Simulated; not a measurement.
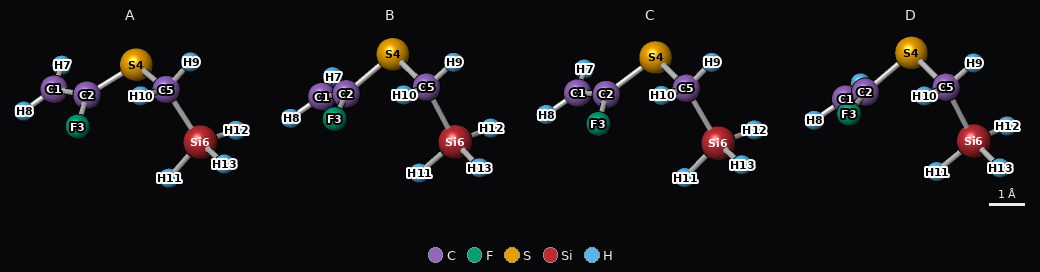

4 geometries from one relaxation of C3H7FSSi, in shuffled order. Style: ball-and-stick. Shown from a free direction.

The run was meant to prepare an end point of a later path (torsion) calculation, from a guessed geometry; whether the relaxed structure still is that end point isn't judged here.

The calculation used RKS PBE0-D4/cc-pVDZ. (no spin polarisation; force threshold 0.015 eV/Å; at most 40 steps)

Order the frames from highest to lowest energy.

A, C, B, D. They are steps 0, 4, 6, 12, at +40.8 kJ/mol, +4.23 kJ/mol, +1.74 kJ/mol relative to the last. Over 11 accepted moves (12 points after the start) the energy falls by 40.8 kJ/mol. Largest force component: 3.4 eV/Å at the start, 0.012 eV/Å at the end. The line search rejected the trial step at point 8 of the run, counted from 0. The largest move after the best rigid fit is that of H7, 0.75 Å. Largest moves by element: H 0.75 Å, F 0.55 Å, S 0.51 Å, C 0.43 Å, Si 0.27 Å. Some distances before and after: C2–S4 1.662 → 1.758 Å, C5–Si6 1.849 → 1.900 Å, C1–C2 1.377 → 1.331 Å, C5–H9 1.145 → 1.101 Å. Bond angles that change, for instance: H9–C5–H10 102.6° → 107.4°, S4–C5–H9 109.3° → 104.6°, C2–S4–C5 105.0° → 100.4°. Among other motions, groups turn about C2–S4 by about 35°.

Run time: the PBE0-D4/cc-pVDZ relaxation behind this (13 atoms in its input) took 1.9 min of wall time on 2 threads of Arm Neoverse N1, with a peak memory of 0.33 GiB. Command: `dft run input.yaml --threads 2 --pin off --max-ram 3072MiB --backend cpu --events-out ev --progress --plain --runs-dir out`. The host was shared, so the time is rough. The program was a development build.
